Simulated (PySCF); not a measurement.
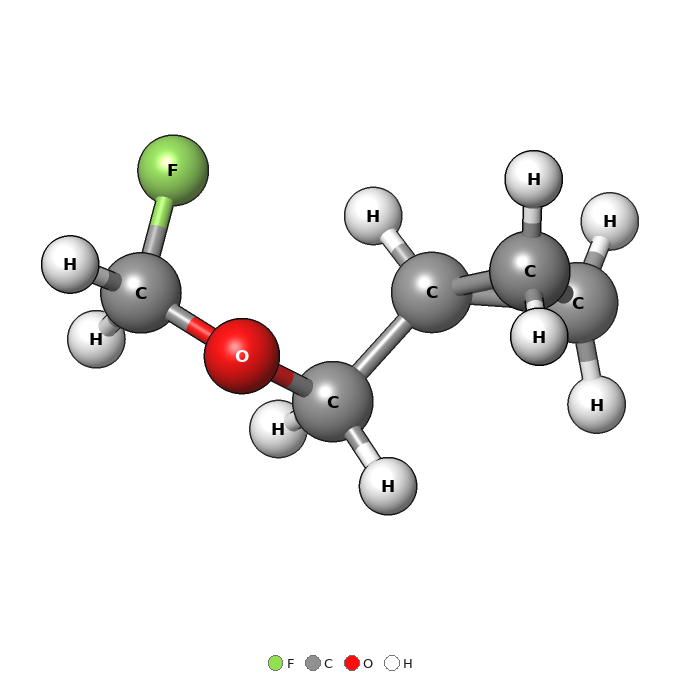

Geometry: a frame of a GFN2-xTB molecular-dynamics simulation, not a minimum. Level of theory: PBE0/pcSseg-1, gas phase (PySCF 2.14.0).

Predict the main results.

The species is C5H9FO (`FCOCC1CC1`).
- dipole moment: 1.46 D
- HOMO energy (Kohn–Sham orbital): −7.78 eV
- LUMO energy (Kohn–Sham orbital): 1.62 eV
- HOMO–LUMO gap: 9.40 eV

Run time: the PBE0/pcSseg-1 NMR shielding run behind this (16 atoms in its input) took 46 s (wall time) on one thread (processor not recorded).
